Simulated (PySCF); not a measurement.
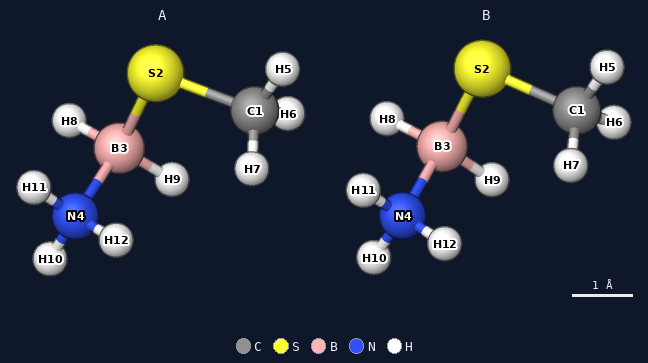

Two geometries of CH₈BNS, drawn at one scale. One is the start of a relaxation, the other its converged end. A ball-and-stick model, seen from a free direction.

Level of theory: PBE0-D3(BJ)/def2-SVP geometry optimisation, gas phase (PySCF). 

Which of the two is the end point?

Answer. Structure B is the relaxed one. The start comes from GFN2-xTB. The energy falls by 1.88 kcal/mol in 5 geometry steps. Largest force component: 1.2 eV/Å at the start, 0.022 eV/Å at the end. The largest move after the best rigid fit is that of H7, 0.18 Å. By element the largest moves are H 0.18 Å, S 0.15 Å, N 0.06 Å, C 0.04 Å, B 0.04 Å. Some distances before and after: B3–H8 1.182 → 1.220 Å, S2–B3 1.897 → 1.880 Å, B3–N4 1.658 → 1.643 Å, C1–H5 1.085 → 1.099 Å. Bond angles that change, for instance: S2–B3–N4 103.2° → 107.2°, S2–C1–H7 110.6° → 113.1°, S2–B3–H9 112.0° → 114.5°.

Run time: the PBE0-D3(BJ)/def2-SVP geometry optimisation behind this (12 atoms in its input) took 18 s of wall time on one thread (processor not recorded).
